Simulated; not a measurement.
# Pt(111) / 4.5 Å / 3 layers Os(0001) / 5.5 Å / Pt(111) under bias

Aim: the current through Pt(111) / 4.5 Å / 3 layers Os(0001) / 5.5 Å / Pt(111) against voltage, with the density solved under bias.

Program: an electronic-structure code. Level of theory: plane-wave DFT, PBE, PAW files; density and current solved under bias between two reservoirs (Landauer), atoms on ideal sites; PAW set soft_1. Results are calculated unless marked as measured.

**1. The starting structure**

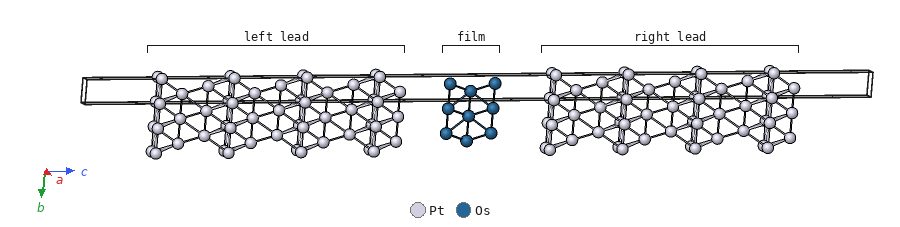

The starting structure, seen from the side, with the c axis across the page (platinum light grey, osmium blue). 1×3×1 cells are drawn. Some periodic images of atoms are drawn too.

The cell holds 25 atoms: 22 Pt and 3 Os. Cell: a = 2.773 Å, b = 2.773 Å, c = 73.484 Å, α = 90.0°, β = 90.0°, γ = 120.0°. It derives from Pt and Os. Regions: left lead, 11 atoms (11 Pt); right lead, 11 atoms (11 Pt); film, 3 atoms (3 Os). Vacuum lies along c.

**2. With a voltage probe of 100 meV**

The density is solved on a 8×8 mesh with one point along the slab's normal, since vacuum closes the cell; the transmission takes a finer 16×16 mesh, because tunnelling weighs small parts of the zone. The current is taken at 300 K, and the energy step of 0.036 eV resolves that Fermi function; the density is filled with the wider smearing of 0.1 eV, which the coarser mesh needs. The outer part of each lead acts as a reservoir. The middle film gets a voltage probe: a level width of 0.1 eV and a Fermi level of its own, at which no net current enters it.

Contents of input.yaml:

```yaml
crystal:
  lattice:
    - [2.7731313745, 0.0, 0.0]
    - [-1.3865656872, 2.4016022183, 0.0]
    - [0.0, 0.0, 73.4840032971]
  atoms:
    - { symbol: Pt, position: [0.0, 0.0, 0.0952588276] }
    - { symbol: Pt, position: [0.3333333333, 0.6666666667, 0.1260716873] }
    - { symbol: Pt, position: [0.6666666667, 0.3333333333, 0.156884547] }
    - { symbol: Pt, position: [0.0, 0.0, 0.1876974068] }
    - { symbol: Pt, position: [0.3333333333, 0.6666666667, 0.2185102665] }
    - { symbol: Pt, position: [0.6666666667, 0.3333333333, 0.2493231262] }
    - { symbol: Pt, position: [0.0, 0.0, 0.2801359859] }
    - { symbol: Pt, position: [0.3333333333, 0.6666666667, 0.3109488457] }
    - { symbol: Pt, position: [0.6666666667, 0.3333333333, 0.3417617054] }
    - { symbol: Pt, position: [0.0, 0.0, 0.3725745651] }
    - { symbol: Pt, position: [0.3333333333, 0.6666666667, 0.4033874248] }
    - { symbol: Os, position: [0.6666666667, 0.3333333333, 0.4646252426] }
    - { symbol: Os, position: [0.3333333333, 0.6666666667, 0.493195798] }
    - { symbol: Os, position: [0.6666666667, 0.3333333333, 0.5217663535] }
    - { symbol: Pt, position: [0.0, 0.0, 0.5966125752] }
    - { symbol: Pt, position: [0.3333333333, 0.6666666667, 0.6274254349] }
    - { symbol: Pt, position: [0.6666666667, 0.3333333333, 0.6582382946] }
    - { symbol: Pt, position: [0.0, 0.0, 0.6890511543] }
    - { symbol: Pt, position: [0.3333333333, 0.6666666667, 0.7198640141] }
    - { symbol: Pt, position: [0.6666666667, 0.3333333333, 0.7506768738] }
    - { symbol: Pt, position: [0.0, 0.0, 0.7814897335] }
    - { symbol: Pt, position: [0.3333333333, 0.6666666667, 0.8123025932] }
    - { symbol: Pt, position: [0.6666666667, 0.3333333333, 0.843115453] }
    - { symbol: Pt, position: [0.0, 0.0, 0.8739283127] }
    - { symbol: Pt, position: [0.3333333333, 0.6666666667, 0.9047411724] }
kpoints:
  mp_grid: { grid: [8, 8, 1] }
hamiltonian:
  xc: pbe
  pseudopotentials: { kind: paw, paw: { folder: soft_1 } }
scf:
  occupations: { method: fermi_dirac, width: 0.1 }
  max_iter: 80
output:
  current_voltage:
    leads: [[4, 5], [18, 19]]
    bias: [0.5]
    kmesh: [16, 16]
    de: 0.036
    electrode_ends: [10, 14]
    voltage_probe: { sites: [11, 13], broadening: 0.1 }
  write_potential: true
  write_density: true
  volumetric_format: npy
```

Launch:

```
dft run input.yaml --threads 4 --pin off --max-ram 15360MiB --backend cpu --events-out ev --progress --plain --runs-dir out
```

Numbers of over 12 decimals in the logs are rounded to 6 here.

The log of the run:

```text
Engine: dft, aarch64-unknown-linux-gnu
Pseudopotentials: kind: paw
Pseudopotential: Pt, paw, valence charge 18, recommended cutoff 420 eV (normal), soft_1/Pt.paw
Pseudopotential: Os, paw, valence charge 16, recommended cutoff 420 eV (normal), soft_1/Os.paw
Functional definition: PBE
  parameter kappa = 0.804
  parameter beta = 0.066725
  exchange = pbe_x(kappa = kappa, mu = beta*pi^2/3)
  correlation = pbe_c(beta = beta)
Crystal: 25 atoms, lattice volume = 489.400 Å³
Basis set: ecut = 420 eV, 9605 PW (Γ)
Bands: 267, of which v1, the nominal top of the filled ones, is band 222 counted from 1 (221 counted from 0)
Symmetry: 6 space group operations
Space group: P3m1 (ITA 156), of the structure as read, at distance tolerance 7.9e-5 Å
k-points: 10 of 64 (time reversal used)
Non-local potential: Pt, projectors of the file, l = 0: 3, l = 1: 2, l = 2: 2, l = 3: 1
Non-local potential: Os, projectors of the file, l = 0: 3, l = 1: 2, l = 2: 2, l = 3: 1
PAW form: soft (Blöchl's): semilocal exchange-correlation on the pseudo side does not see the compensation charge
PAW one-centre angular grid: Pt, 590 points (default); XC on 64 Gauss nodes
PAW one-centre angular grid: Os, 590 points (default); XC on 64 Gauss nodes
Initial wavefunctions: pseudopotential atomic-orbital guess
Functional: x = pbe(κ = 0.804, μ = 0.219515), c = pbe(β = 0.066725)
SCF iter   1: F=—  HF=-309710.963019 eV  |F-HF|=—  |Δ(HF+E_count)|=         —  Δρ=1.11e-1  dr2=3.77e3  ethr=3.10e-3  ⟨swp⟩=6.3  Hψ=9798  notcnv=0  defer=97
preconditioner: auto → LDOS  [metal: Δε(μ)=0.029 eV  Ē_g=7.620 eV  σ=0.100 eV  W_gap=0.07  n_scr=152 (ndim 8)  ℏωp=26.2 eV  f_vac=0.201  D(μ)=39.91/eV (n_scr^D=478)  β→1.0]
SCF iter   2: F=—  HF=-309703.853370 eV  |F-HF|=—  |Δ(HF+E_count)|=    7.11e0  Δρ=6.91e-2  dr2=3.38e1  ethr=3.10e-3  ⟨swp⟩=3.0  Hψ=6165  notcnv=0  defer=170
SCF iter   3: F=—  HF=-309697.646751 eV  |F-HF|=—  |Δ(HF+E_count)|=    6.21e0  Δρ=2.18e-2  dr2=7.35e0  ethr=3.10e-3  ⟨swp⟩=2.3  Hψ=5406  notcnv=0  defer=181
SCF iter   4: F=—  HF=-309696.802657 eV  |F-HF|=—  |Δ(HF+E_count)|=   8.44e-1  Δρ=3.65e-3  dr2=8.66e-1  ethr=1.66e-3  ⟨swp⟩=2.5  Hψ=4080  notcnv=0  defer=177
SCF iter   5: F=—  HF=-309696.782481 eV  |F-HF|=—  |Δ(HF+E_count)|=   2.02e-2  Δρ=1.82e-3  dr2=1.60e-1  ethr=1.95e-4  ⟨swp⟩=2.1  Hψ=4009  notcnv=0  defer=171
SCF iter   6: F=—  HF=-309696.779846 eV  |F-HF|=—  |Δ(HF+E_count)|=   2.64e-3  Δρ=6.34e-4  dr2=9.73e-3  ethr=3.60e-5  ⟨swp⟩=1.5  Hψ=3218  notcnv=0  defer=171
SCF iter   7: F=—  HF=-309696.780072 eV  |F-HF|=—  |Δ(HF+E_count)|=   2.26e-4  Δρ=2.82e-4  dr2=2.20e-3  ethr=2.19e-6  ⟨swp⟩=2.0  Hψ=3704  notcnv=0  defer=171
SCF iter   8: F=—  HF=-309696.780080 eV  |F-HF|=—  |Δ(HF+E_count)|=   7.53e-6  Δρ=1.06e-4  dr2=5.37e-4  ethr=4.95e-7  ⟨swp⟩=1.9  Hψ=2971  notcnv=0  defer=171
SCF iter   9: F=—  HF=-309696.780065 eV  |F-HF|=—  |Δ(HF+E_count)|=   1.42e-5  Δρ=5.31e-5  dr2=9.58e-5  ethr=1.21e-7  ⟨swp⟩=1.7  Hψ=2820  notcnv=0  defer=171
SCF iter  10: F=—  HF=-309696.779854 eV  |F-HF|=—  |Δ(HF+E_count)|=   2.12e-4  Δρ=1.56e-5  dr2=7.37e-6  ethr=2.16e-8  ⟨swp⟩=1.6  Hψ=2848  notcnv=0  defer=171
SCF iter  11: F=—  HF=-309696.779854 eV  |F-HF|=—  |Δ(HF+E_count)|=   2.46e-7  Δρ=7.59e-6  dr2=9.10e-7  ethr=1.66e-9  ⟨swp⟩=2.0  Hψ=3365  notcnv=0  defer=171
SCF iter  12: F=—  HF=-309696.779854 eV  |F-HF|=—  |Δ(HF+E_count)|=   1.38e-8  Δρ=4.17e-6  dr2=1.89e-7  ethr=2.05e-10  ⟨swp⟩=2.5  Hψ=4434  notcnv=0  defer=171
SCF iter  13: F=-309696.779854 eV  HF=-309696.779854 eV  |F-HF|=3.42e-8  |Δ(HF+E_count)|=   2.56e-8  Δρ=1.42e-6  dr2=3.66e-8  ethr=2.25e-11  ⟨swp⟩=11.7  Hψ=9149  notcnv=0
SCF 1 converged in 13 iterations: F = -309696.779854 eV  dr2 = 3.66e-8
  greatest PAW one-centre occupation: 1.000 electrons in one spin orbital (limit 2), on the Pt atom at site 8 (counted from 0), in its partial waves of l = 0
bias +0 V, iteration  1: dr2 1.61e-1 eV, mean Fermi level 16.7463 eV
bias +0 V, iteration  2: dr2 1.03e-2 eV, mean Fermi level 16.7456 eV
bias +0 V, iteration  3: dr2 2.71e-3 eV, mean Fermi level 16.7475 eV
bias +0 V, iteration  4: dr2 3.78e-4 eV, mean Fermi level 16.7473 eV
bias +0 V, iteration  5: dr2 1.49e-4 eV, mean Fermi level 16.7476 eV
bias +0 V, iteration  6: dr2 2.64e-5 eV, mean Fermi level 16.7475 eV
bias +0 V, iteration  7: dr2 1.61e-5 eV, mean Fermi level 16.7475 eV
bias +0 V, iteration  8: dr2 4.14e-7 eV, mean Fermi level 16.7474 eV
bias +0 V, iteration  9: dr2 1.30e-7 eV, mean Fermi level 16.7475 eV
bias +0 V, iteration 10: dr2 1.73e-8 eV, mean Fermi level 16.7474 eV
transmission: 162 of 1620 steps passed
transmission: 324 of 1620 steps passed
[...]
transmission: 1620 of 1620 steps passed
bias +0.5 V, iteration  1: dr2 2.95e3 eV, mean Fermi level 16.7605 eV
bias +0.5 V, iteration  2: dr2 3.49e2 eV, mean Fermi level 16.7279 eV
bias +0.5 V, iteration  3: dr2 5.93e0 eV, mean Fermi level 16.7236 eV
bias +0.5 V, iteration  4: dr2 3.55e-1 eV, mean Fermi level 16.7238 eV
bias +0.5 V, iteration  5: dr2 1.39e-3 eV, mean Fermi level 16.7244 eV
bias +0.5 V, iteration  6: dr2 1.64e-3 eV, mean Fermi level 16.7242 eV
bias +0.5 V, iteration  7: dr2 2.30e-4 eV, mean Fermi level 16.7243 eV
bias +0.5 V, iteration  8: dr2 7.49e-5 eV, mean Fermi level 16.7243 eV
bias +0.5 V, iteration  9: dr2 1.24e-5 eV, mean Fermi level 16.7243 eV
bias +0.5 V, iteration 10: dr2 4.96e-7 eV, mean Fermi level 16.7243 eV
bias +0.5 V, iteration 11: dr2 2.59e-7 eV, mean Fermi level 16.7243 eV
bias +0.5 V, iteration 12: dr2 1.13e-8 eV, mean Fermi level 16.7243 eV
transmission: 162 of 1620 steps passed
transmission: 324 of 1620 steps passed
[...]
transmission: 1620 of 1620 steps passed
bias +0.5 V, iteration  1: dr2 9.50e-2 eV, mean Fermi level 16.7228 eV
bias +0.5 V, iteration  2: dr2 2.57e-2 eV, mean Fermi level 16.7228 eV
bias +0.5 V, iteration  3: dr2 7.79e-4 eV, mean Fermi level 16.7213 eV
bias +0.5 V, iteration  4: dr2 1.24e-5 eV, mean Fermi level 16.7218 eV
bias +0.5 V, iteration  5: dr2 1.20e-5 eV, mean Fermi level 16.7217 eV
bias +0.5 V, iteration  6: dr2 3.40e-6 eV, mean Fermi level 16.7218 eV
bias +0.5 V, iteration  7: dr2 9.91e-8 eV, mean Fermi level 16.7218 eV
transmission: 162 of 1620 steps passed
transmission: 324 of 1620 steps passed
[...]
transmission: 1620 of 1620 steps passed
bias +0.5 V, iteration  1: dr2 1.92e-2 eV, mean Fermi level 16.7225 eV
bias +0.5 V, iteration  2: dr2 5.77e-3 eV, mean Fermi level 16.7224 eV
bias +0.5 V, iteration  3: dr2 3.59e-4 eV, mean Fermi level 16.7231 eV
bias +0.5 V, iteration  4: dr2 2.95e-6 eV, mean Fermi level 16.7229 eV
bias +0.5 V, iteration  5: dr2 5.19e-6 eV, mean Fermi level 16.7229 eV
bias +0.5 V, iteration  6: dr2 5.40e-7 eV, mean Fermi level 16.7229 eV
bias +0.5 V, iteration  7: dr2 1.15e-8 eV, mean Fermi level 16.7229 eV
transmission: 162 of 1620 steps passed
transmission: 324 of 1620 steps passed
[...]
transmission: 1620 of 1620 steps passed
WARN: The output density's exchange-correlation potential varies sharply where the density is thin. Do not read a vacuum level from v_tot or v_xc, or from such a field of the output density. On a cell that repeats whose density bears no net charge and no dipole along the vacuum's axis use v_es (v_loc + v_h of the components); under efield.dipole_correction with no amplitude use v_es + v_field, which holds any externa [...]
SCF converged after 13 iterations
Free energy (F): -309696.779854 eV
Harris-Foulkes:  -309696.779854 eV  (|F-HF|=3.42e-8)
Internal energy: -309695.404890 eV  (E = F + TS)
E sigma→0 (E₀):  -309696.092372 eV
Entropy (-TS):   -1.374963 eV (-54.999 meV/atom)
Fermi energy:    16.742660 eV
--- Per-component energies (eV) ---
  E_band       = -6033.615315
  E_kinetic    = 14598.928602
  E_local      = -622876.346068  (includes V_loc(G=0)·N_el)
  E_nonlocal   = 5074.311094
  E_hartree    = 305802.922857
  E_xc         = -5807.555692
  E_vxc        = -6701.916625  (∫ρ·V_xc dr)
  E_paw        = -235786.124544  (= ΣΔE_a)
  E_vpaw       = -7734.477272  (= ΣTr[D̂ρ^β])
  E_aug_tail   = 0.026201  (compensation charges beyond the density's cutoff)
  E_ewald      = 229298.432660
  E_smearing   = -1.374963  (= −TS)
  E_closure    = -0.000000  (closes the sum)
  Σ components = -309696.779854   (vs F -309696.779854, Δ=0.00e0)
--- Band table (eV; the first three rows and the last of 10) ---
  k-point 0: bands = [... 218 lower, 15.5218, 15.5218, 15.6434, 15.8259, 15.8312, 15.8312, 15.8318, 15.8318, ... 41 higher]
  k-point 1: bands = [... 218 lower, 15.4072, 15.5229, 15.5845, 15.5852, 15.6484, 15.7437, 15.8669, 15.8675, ... 41 higher]
  k-point 2: bands = [... 218 lower, 15.7840, 15.7910, 15.7915, 15.9536, 15.9541, 16.1806, 16.2366, 16.2373, ... 41 higher]
  k-point 9: bands = [... 218 lower, 16.7789, 16.7965, 16.7974, 17.6601, 17.6706, 17.9846, 18.6546, 20.6648, ... 41 higher]
--- Current–voltage curve ---
  leads      : [4, 5] from 7.00 to 29.64 and [18, 19] from 43.84 to 66.48 Å, reservoirs outside 21.41 and 52.08
  electrodes : end at 29.64 and 43.84 Å
  density    : 284 bands, filled at a thermal energy of 1.000e-1 eV; current at 300 K
  bias (V)   current (A)   every other point   every other energy   edges, levels   drop (V)   electrons moved   misfit (meV)   iterations
        +0      0.0000e0            0.0000e0             0.0000e0        0.0000e0     +0.000            0.00e0           28.1   10
      +0.5     9.5496e-7           7.7899e-7            9.5484e-7       1.7193e-9     +0.497           6.18e-3           28.4   26
  At 0 V the conductance is 2.3629e-6 S, 3.5479e13 S/m².
```

Run time: 12 min. Hardware: 4 threads of Arm Neoverse V2, shared host; peak memory 3.4 GiB; 41 min of CPU time.

Numbers from this step:

| Item | Value |
| --- | --- |
| free energy | -309696.7799 eV |
| energy at zero smearing | -309696.0924 eV |
| Fermi energy | 16.74 eV |
| conductance at 0 V | 3.55e13 S/m² |
| conductance at 0 V per cell | 0.03050 G₀ |
| current at 0.5 V | 9.55e-7 A |
| voltage drop at 0.5 V | 0.4969 V |
| cell area | 6.660 Å² |
| I/V at the lowest positive bias, per cell | 0.02465 G₀ |

Cell area 6.660 Å². Current through one cell, I against bias:

```csv
bias (V),"current through one cell, I (μA)"
0.000,0
0.500,0.955
```

Curves for up to five of the biases; the window between the two Fermi levels is ±V/2. Transmission per spin, zone mean against energy, zero at the mean Fermi level; read off at these points:

```csv
energy (eV),0 V,0.5 V
-0.540,-,0.0140
-0.432,-,0.0132
-0.288,0.0102,0.0123
-0.180,0.0111,0.00963
-0.072,0.0127,0.00883
-0.036,0.0134,0.00897
0.000,0.0122,0.00944
0.072,0.0138,0.0110
0.180,0.0120,0.0134
0.288,0.0102,0.0150
0.432,-,0.0125
0.540,-,0.0107
```

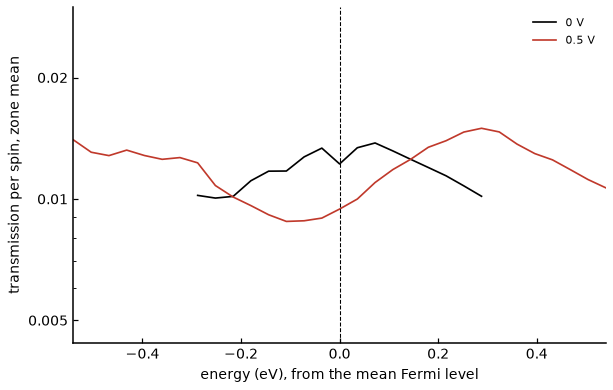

Transmission per spin, zone mean against energy.

Table of open channels of the leads at 0 V, zone mean by energy, zero at the Fermi level:

```csv
energy (eV),channels left,channels right
-0.288,1.91,1.91
-0.252,1.91,1.91
-0.216,1.81,1.86
-0.180,2,2
-0.144,2.05,2.05
-0.108,1.98,1.98
-0.072,2,2
-0.036,1.98,1.98
0.000,1.84,1.84
0.036,1.82,1.82
0.072,1.62,1.62
0.108,1.35,1.35
0.144,1.30,1.30
0.180,1.23,1.23
0.216,1.16,1.16
0.252,1.09,1.07
0.288,1.07,1.07
```

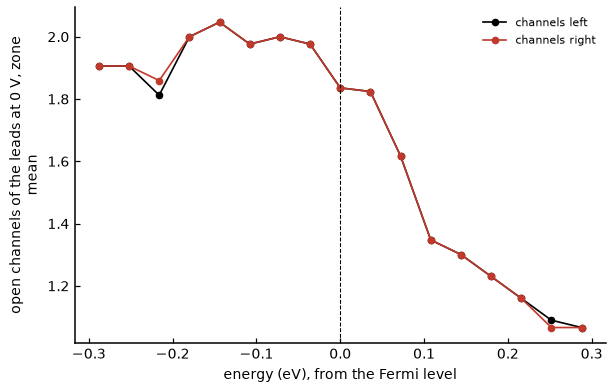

Open channels of the leads at 0 V, zone mean, plotted against energy.

The Hartree potential energy less that at 0 V, planar mean, 0.5 V by z:

```csv
z (Å),"Hartree potential energy less that at 0 V, planar mean, 0.5 V (eV)"
0,-0.0267
10,0.225
20,0.224
30,0.223
40,0.137
50,-0.272
60,-0.274
70,-0.188
```

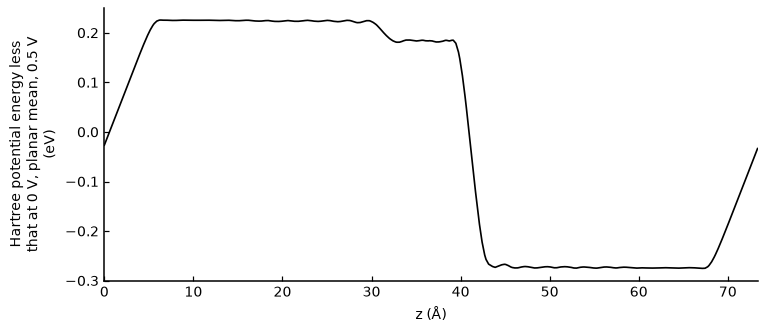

Hartree potential energy less that at 0 V, planar mean, 0.5 V, plotted against z.

The biased cycles converged, and the potential of a lead differs from one period to the next by at most 28 meV, within some hundredths of an eV as wanted.

By hand: at 0.5 V the transmission averages 0.0106 per spin between −V/2 and V/2, so I ≈ G0 T V = 7.748×10⁻⁵ S × 0.0106 × 0.5 V = 4.1e-7 A, against 9.5e-7 A from the program's sum. The listed transmission is the coherent part alone; the rest of the current passes by way of the voltage probe.

[end of part 1 of 2]

[Logs are printed without paths, hosts, clocks, repeated set-up lines and the standing remarks that a program may print on its own settings, such as how far it seeks lower states.]

[Hosts, paths, dates, database ids (printed as entryN), source tags and the programs' standing remarks are cut or masked in the printed files.]
